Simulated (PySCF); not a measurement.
**C3H7ClOSi: geometry relaxation (part 1 of 2)**

- system: C3H7ClOSi, SMILES Cl[SiH2]OC1CC1
- method: PBE0-D3(BJ)/def2-SVP geometry optimisation, gas phase (PySCF 2.14.0)

It belongs to a series of runs on one base structure; here: constitutional isomer.

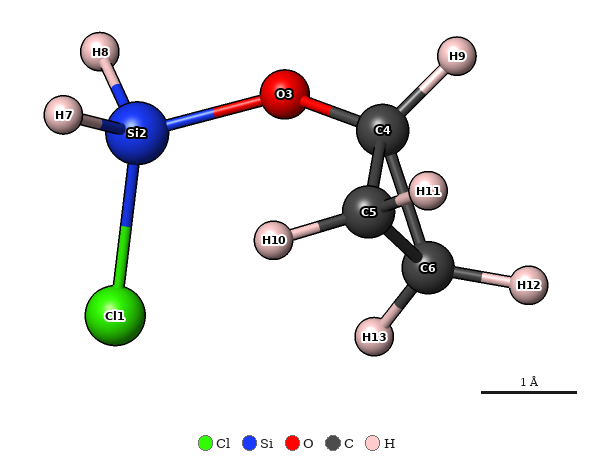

The input geometry (ball-and-stick view, seen at a tilt; atoms are numbered from 1 in the order of the input). Bond lengths as drawn: Cl–Si 2.01 Å, C–C 1.49 to 1.52 Å, C–H 1.07 to 1.11 Å, C–O 1.33 Å, H–Si 1.46 Å and O–Si 1.61 Å.

**Key numbers**

| quantity | value |
| --- | --- |
| outcome | converged |
| total energy | −942.630111 hartree |
| dipole moment | 1.61 D |
| point group | C1 |
| hardware | 1 CPU thread, shared host |
| wall time | 93 s |
| peak memory | 0.51 GiB |

**Input file**
```
{"job": {"xc": "PBE0", "basis": "def2-SVP", "d3": "d3bj", "grid": 1, "shake": 0.01, "kind": "geom"}, "charge": 0, "multiplicity": 1}
Cl     1.461980     0.739240    -2.249470
Si     1.958460     0.446420    -0.328630
O      0.981370    -0.609430     0.404110
C     -0.315100    -0.705520     0.676910
C     -1.269950     0.462400     0.568800
C     -1.366220    -0.643230    -0.422640
H      1.963640     1.763580     0.309040
H      3.232640    -0.268320    -0.265020
H     -0.508010    -1.408480     1.508610
H     -0.848310     1.401870     0.255530
H     -2.054000     0.571730     1.328130
H     -2.200420    -1.317320    -0.366980
H     -1.030260    -0.449840    -1.428710
```

The first line tells a small driver script what to run in PySCF; the rest is the geometry in Å.

Command:
```bash
OMP_NUM_THREADS=1 python <driver script> task.json out
```

**Output**
```
step   0  E = -942.62137738  max force = 0.057846
step   1  E = -942.62805909  max force = 0.013644
step   2  E = -942.62886944  max force = 0.006349
step   3  E = -942.62925912  max force = 0.003282
step   4  E = -942.62942913  max force = 0.006050
step   5  E = -942.62961422  max force = 0.004456
step   6  E = -942.62984950  max force = 0.001576
step   7  E = -942.62992881  max force = 0.001460
step   8  E = -942.63001433  max force = 0.001004
step   9  E = -942.63004085  max force = 0.000611
step  10  E = -942.63006343  max force = 0.000625
step  11  E = -942.63007838  max force = 0.000694
step  12  E = -942.63008733  max force = 0.000844
step  13  E = -942.63008125  max force = 0.001276
step  14  E = -942.63007086  max force = 0.001586
step  15  E = -942.63008467  max force = 0.001108
step  16  E = -942.63009651  max force = 0.000653
step  17  E = -942.63011057  max force = 0.000242
optimisation converged
```

**Trajectory as extended XYZ (Å, eV, eV/Å), 18 frames, from step=0 to step=17**
```
13
Properties=species:S:1:pos:R:3:forces:R:3 step=0 energy=-25650.03417
Cl    1.4620    0.7392   -2.2495   -0.3621   0.2483  -1.3748
Si    1.9585    0.4464   -0.3286    0.8651  -0.0653   0.6246
O     0.9814   -0.6094    0.4041    1.2802  -0.4521   0.0334
C    -0.3151   -0.7055    0.6769   -2.9746  -0.1825   0.3234
C    -1.2699    0.4624    0.5688    0.0156  -0.3266   0.7359
C    -1.3662   -0.6432   -0.4226    0.6226  -0.1204   0.5334
H     1.9636    1.7636    0.3090    0.0036   0.4272   0.2451
H     3.2326   -0.2683   -0.2650    0.5089   0.0750  -0.0409
H    -0.5080   -1.4085    1.5086    0.0118   0.1604  -0.3150
H    -0.8483    1.4019    0.2555    0.2057   0.6149  -0.3177
H    -2.0540    0.5717    1.3281    0.1048  -0.0228  -0.0526
H    -2.2004   -1.3173   -0.3670   -0.5603  -0.4539   0.0842
H    -1.0303   -0.4498   -1.4287    0.2786   0.0980  -0.4789
13
Properties=species:S:1:pos:R:3:forces:R:3 step=1 energy=-25650.21599
Cl    2.3692    2.3862   -4.5612    0.1387  -0.0678   0.5340
Si    2.9028    2.0663   -2.5438   -0.3393   0.1140  -0.4846
O     1.8969    0.9768   -1.8388   -0.4677  -0.1998   0.0815
C     0.5254    0.9164   -1.5284    0.7016   0.3201  -0.3036
C    -0.3340    2.1390   -1.5492    0.0222   0.1159   0.0529
C    -0.5171    1.0653   -2.5874   -0.0155  -0.1576  -0.0829
H     2.8425    3.3979   -1.8849   -0.0093   0.0255  -0.0004
H     4.2671    1.4918   -2.5235   -0.0373  -0.0565   0.0242
H     0.3588    0.1773   -0.7452   -0.0325  -0.0686   0.1093
H     0.1192    3.0799   -1.8819   -0.0043  -0.0636   0.0088
H    -1.0811    2.2681   -0.7618   -0.0190  -0.0179   0.0031
H    -1.3953    0.4133   -2.5356    0.0337   0.0449   0.0107
H    -0.1764    1.2839   -3.6036    0.0287   0.0115   0.0469
13
Properties=species:S:1:pos:R:3:forces:R:3 step=2 energy=-25650.23804
Cl    2.3087    2.4253   -4.5216    0.0868  -0.0238   0.2774
Si    2.8754    2.0670   -2.5376   -0.0762   0.1681  -0.3137
O     1.8949    0.9579   -1.8358   -0.2089  -0.2190   0.0609
C     0.5357    0.9171   -1.5255    0.3265   0.1023  -0.0623
C    -0.3134    2.1457   -1.5673   -0.0273   0.0478   0.0344
C    -0.4988    1.0555   -2.5912   -0.0601  -0.0961  -0.0272
H     2.8266    3.3863   -1.8509   -0.0037  -0.0035   0.0011
H     4.2339    1.4802   -2.5482    0.0000  -0.0158   0.0142
H     0.3586    0.1899   -0.7280   -0.0376   0.0206   0.0159
H     0.1508    3.0749   -1.9119   -0.0032   0.0009  -0.0096
H    -1.0649    2.2918   -0.7865   -0.0044  -0.0131  -0.0120
H    -1.3829    0.4146   -2.5344   -0.0068   0.0178   0.0046
H    -0.1464    1.2559   -3.6063    0.0148   0.0139   0.0162
13
Properties=species:S:1:pos:R:3:forces:R:3 step=3 energy=-25650.24864
Cl    2.2553    2.5601   -4.4463   -0.0133   0.0094  -0.0254
Si    2.8618    2.0723   -2.5248    0.1252   0.1171   0.0268
O     1.8941    0.9323   -1.8506    0.0822  -0.1687  -0.1027
C     0.5481    0.9201   -1.5286   -0.1081   0.0099   0.1434
C    -0.2945    2.1530   -1.6117   -0.0310  -0.0322  -0.0114
C    -0.4993    1.0193   -2.5868   -0.0122  -0.0053   0.0230
H     2.8516    3.3489   -1.7599   -0.0006  -0.0146   0.0119
H     4.2070    1.4592   -2.6001    0.0114   0.0111  -0.0026
H     0.3668    0.2290   -0.6982   -0.0373   0.0499  -0.0127
H     0.1712    3.0627   -2.0019   -0.0135   0.0228  -0.0239
H    -1.0397    2.3354   -0.8329    0.0065  -0.0039   0.0003
H    -1.3908    0.3945   -2.4925   -0.0116  -0.0134  -0.0057
H    -0.1534    1.1753   -3.6110    0.0025   0.0178  -0.0210
13
Properties=species:S:1:pos:R:3:forces:R:3 step=4 energy=-25650.25327
Cl    2.2118    2.7310   -4.3416   -0.0800   0.0380  -0.2519
Si    2.8661    2.0781   -2.5007    0.1796   0.0021   0.2979
O     1.8928    0.9086   -1.8770    0.2184  -0.0942  -0.2160
C     0.5553    0.9282   -1.5355   -0.3111  -0.0014   0.2208
C    -0.2862    2.1593   -1.6702   -0.0139  -0.0542  -0.0325
C    -0.5088    0.9758   -2.5814    0.0220   0.0425   0.0387
H     2.9125    3.2883   -1.6357    0.0036  -0.0127   0.0123
H     4.1902    1.4367   -2.6660    0.0120   0.0233  -0.0104
H     0.3736    0.2841   -0.6674   -0.0157   0.0522  -0.0182
H     0.1704    3.0460   -2.1200   -0.0164   0.0165  -0.0164
H    -1.0202    2.3828   -0.8917    0.0115   0.0000   0.0123
H    -1.4023    0.3628   -2.4410   -0.0079  -0.0256  -0.0164
H    -0.1768    1.0804   -3.6169   -0.0021   0.0136  -0.0203
13
Properties=species:S:1:pos:R:3:forces:R:3 step=5 energy=-25650.25831
Cl    2.2350    2.7351   -4.3452   -0.0578   0.0245  -0.1552
Si    2.8755    2.0766   -2.4958    0.0902  -0.0310   0.2291
O     1.8917    0.9040   -1.8898    0.1086  -0.0436  -0.1683
C     0.5521    0.9306   -1.5388   -0.1677   0.0227   0.1221
C    -0.2910    2.1607   -1.6739    0.0116  -0.0234  -0.0384
C    -0.5165    0.9751   -2.5805    0.0081   0.0146   0.0342
H     2.9181    3.2790   -1.6200   -0.0040  -0.0041  -0.0008
H     4.2007    1.4366   -2.6588    0.0063   0.0146  -0.0019
H     0.3718    0.2925   -0.6672   -0.0002   0.0260  -0.0022
H     0.1587    3.0473   -2.1313   -0.0074   0.0082  -0.0068
H    -1.0194    2.3851   -0.8903    0.0098   0.0000   0.0092
H    -1.4082    0.3600   -2.4354   -0.0007  -0.0159  -0.0190
H    -0.1901    1.0795   -3.6183    0.0031   0.0073  -0.0021
13
Properties=species:S:1:pos:R:3:forces:R:3 step=6 energy=-25650.26471
Cl    2.2643    2.7859   -4.3131   -0.0032   0.0071  -0.0204
Si    2.8903    2.0691   -2.4704   -0.0566  -0.0600   0.0811
O     1.8855    0.8774   -1.9328   -0.0380   0.0211  -0.0704
C     0.5475    0.9360   -1.5525    0.0509   0.0418  -0.0159
C    -0.2868    2.1695   -1.7065    0.0183   0.0298  -0.0280
C    -0.5374    0.9636   -2.5771   -0.0087  -0.0206   0.0173
H     2.9214    3.2327   -1.5440   -0.0068   0.0127  -0.0159
H     4.2183    1.4389   -2.6484   -0.0038  -0.0033   0.0112
H     0.3711    0.3291   -0.6596    0.0245  -0.0183   0.0255
H     0.1531    3.0413   -2.2011    0.0043  -0.0116   0.0127
H    -0.9933    2.4187   -0.9104   -0.0018   0.0018   0.0006
H    -1.4294    0.3544   -2.4071    0.0065   0.0073  -0.0136
H    -0.2264    1.0456   -3.6221    0.0143  -0.0078   0.0159
13
Properties=species:S:1:pos:R:3:forces:R:3 step=7 energy=-25650.26687
Cl    2.2863    2.7980   -4.3090    0.0099  -0.0084   0.0324
Si    2.8901    2.0640   -2.4619   -0.0493  -0.0288   0.0014
O     1.8801    0.8633   -1.9565   -0.0670   0.0267  -0.0327
C     0.5466    0.9368   -1.5596    0.0751   0.0139  -0.0078
C    -0.2805    2.1745   -1.7182    0.0114   0.0251  -0.0189
C    -0.5472    0.9613   -2.5734   -0.0078  -0.0166   0.0038
H     2.9038    3.2170   -1.5221   -0.0097   0.0112  -0.0138
H     4.2226    1.4411   -2.6300   -0.0020  -0.0059   0.0098
H     0.3759    0.3412   -0.6577    0.0214  -0.0141   0.0171
H     0.1592    3.0380   -2.2269    0.0071  -0.0046   0.0087
H    -0.9756    2.4364   -0.9160   -0.0038   0.0005  -0.0044
H    -1.4413    0.3584   -2.3930    0.0022   0.0108  -0.0048
H    -0.2419    1.0320   -3.6209    0.0126  -0.0098   0.0092
13
Properties=species:S:1:pos:R:3:forces:R:3 step=8 energy=-25650.26919
Cl    2.3128    2.8121   -4.3034    0.0148  -0.0177   0.0454
Si    2.8859    2.0559   -2.4539   -0.0077   0.0167  -0.0516
O     1.8713    0.8446   -1.9881   -0.0474   0.0168  -0.0004
C     0.5472    0.9379   -1.5671    0.0336  -0.0199   0.0219
C    -0.2688    2.1822   -1.7343    0.0037   0.0075  -0.0127
C    -0.5591    0.9580   -2.5661   -0.0003   0.0007  -0.0125
H     2.8723    3.1976   -1.5005   -0.0046   0.0022  -0.0047
H     4.2248    1.4421   -2.6041   -0.0007  -0.0033   0.0037
H     0.3863    0.3582   -0.6524    0.0097  -0.0019   0.0035
H     0.1734    3.0325   -2.2622    0.0046   0.0035   0.0036
H    -0.9497    2.4637   -0.9266   -0.0054  -0.0013  -0.0056
H    -1.4582    0.3681   -2.3702   -0.0032   0.0075   0.0073
H    -0.2600    1.0091   -3.6164    0.0030  -0.0110   0.0020
13
Properties=species:S:1:pos:R:3:forces:R:3 step=9 energy=-25650.26992
Cl    2.3214    2.8168   -4.3022    0.0070  -0.0123   0.0199
Si    2.8846    2.0534   -2.4544    0.0087   0.0153  -0.0314
O     1.8675    0.8407   -1.9973   -0.0160   0.0119  -0.0024
C     0.5478    0.9397   -1.5672   -0.0037  -0.0202   0.0305
C    -0.2652    2.1854   -1.7407    0.0013  -0.0018  -0.0096
C    -0.5632    0.9554   -2.5610    0.0049   0.0074  -0.0121
H     2.8650    3.1921   -1.4975   -0.0012  -0.0009  -0.0010
H     4.2237    1.4390   -2.5992    0.0006  -0.0007   0.0007
H     0.3916    0.3669   -0.6469    0.0046   0.0039  -0.0005
H     0.1783    3.0302   -2.2761    0.0023   0.0049   0.0014
H    -0.9425    2.4750   -0.9329   -0.0041  -0.0011  -0.0038
H    -1.4645    0.3718   -2.3573   -0.0028   0.0028   0.0093
H    -0.2664    0.9956   -3.6125   -0.0017  -0.0093  -0.0010
```

Hardware: one thread of Arm Neoverse V2. The machine was shared with other jobs.
